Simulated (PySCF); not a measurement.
CH5AlSe (SMILES [CH3][AlH][SeH])

Input file:

```
# [CH3][AlH][SeH]
from pyscf import gto, dft

system = gto.Mole()
system.atom = '''
C       -0.505337       0.214056       0.056447
Al       0.839527       1.528230      -0.464527
Se       2.142213       2.635101       1.104757
H       -1.504439       0.529533      -0.289941
H       -0.560006       0.051604       1.143656
H       -0.300047      -0.758379      -0.422800
H        1.141974       1.937216      -1.967907
H        1.509753       1.944001       2.240223
'''
system.basis = 'def2-tzvpd'
system.spin = 0
system.verbose = 3
system.max_memory = 3720
system.build()

ks = dft.RKS(system, xc='pbe0')
ks = ks.density_fit(auxbasis='def2-universal-jkfit')
ks.conv_tol = 1e-09
ks.max_cycle = 100
ks.grids.level = 3
ks.kernel()
if not ks.converged:
    ks = ks.newton().run(ks.mo_coeff, ks.mo_occ)

energy = ks.e_tot
print(f'total energy: {energy:.8f} hartree')
grad = ks.nuc_grad_method().kernel()
dip = ks.dip_moment()
pop, q = ks.mulliken_pop()
```

Launched as:

```sh
OMP_NUM_THREADS=2 python job.py
```

Geometry: PBE0-D3(BJ)/def2-SVP.

The calculation used Gaussian-basis quantum chemistry of an isolated molecule with PySCF, energy and nuclear gradient, functional PBE0 in PySCF.

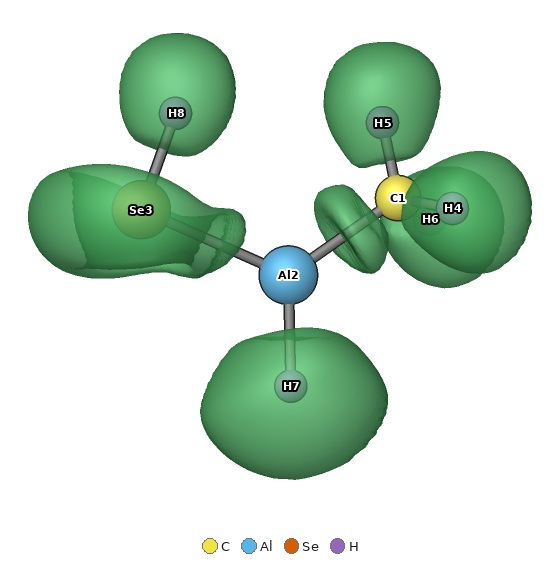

Figure 1. Isosurface of the ELF at 0.8 (green), seen at a tilt. Core shells and regions of very low density are left out.

> What do the ELF domains correspond to?

The surface consists of one region between bonded Al–C atoms (shared pairs), five regions around hydrogen nuclei and one region on Se in which the atom's valence shell and bonds are merged.


C–Al (1.95 Å): the ELF peaks at about 0.95 between the atoms: a shared but strongly polarised pair. Al–Se (2.32 Å): the ELF peaks at about 0.90 in the valence shell of Se, 1.1 Å from its nucleus, and is about 0.90 at the midpoint.

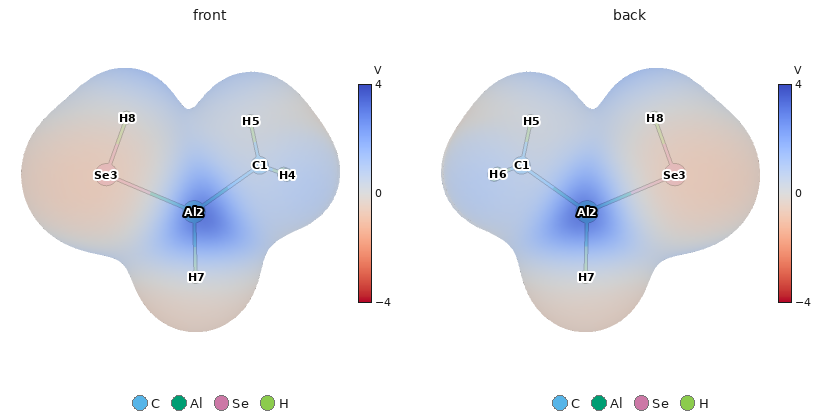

Figure 2. The molecular electrostatic potential painted on the density surface at 0.002 e/bohr³, seen from the front and from behind; the colour scale runs from red (negative) to blue (positive).

> Where is the surface potential most negative and most positive?

The most negative region (about −0.6 V) lies over Se3, the most positive (about +3.0 V) over Al2.

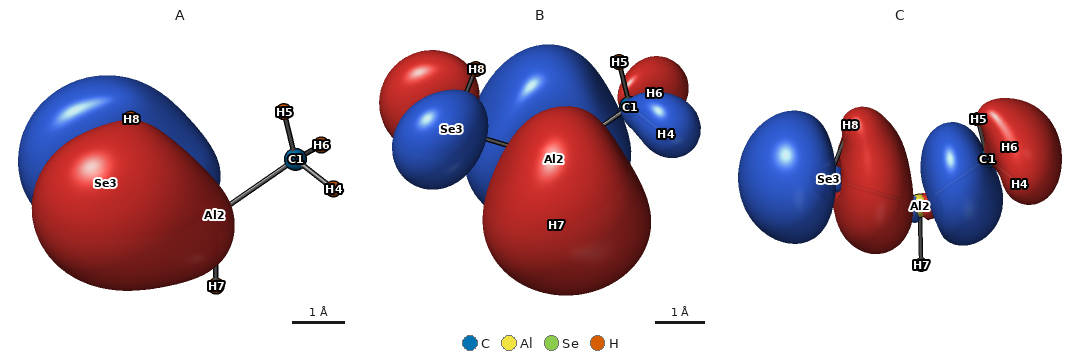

Figure 3. Three frontier orbitals at ±0.06 Å⁻³ᐟ² (red and blue are the two phases), in no order.

> Which picture is the HOMO−1, the HOMO and the LUMO?

C is the HOMO−1 (−8.10 eV). Its weight (Hirshfeld) is mainly on Se3 (about 50 %), C1 (about 25 %) and Al2 (about 15 %). A is the HOMO (−7.27 eV). By Hirshfeld shares it lies mainly on Se3 (about 85 %); largely a lone pair of Se3. B is the LUMO (−1.06 eV). By Hirshfeld shares it lies mainly on Al2 (about 70 %), Se3 (about 15 %) and H7 (about 5 %).

> What is the HOMO–LUMO gap?

6.21 eV between the orbital energies.

Run time: the PySCF run behind this (8 atoms in its input) needed 30 s of wall time on 2 threads of Intel Xeon Platinum 8259CL (Skylake/Cascade Lake). The host was shared with other jobs, which can slow a run.
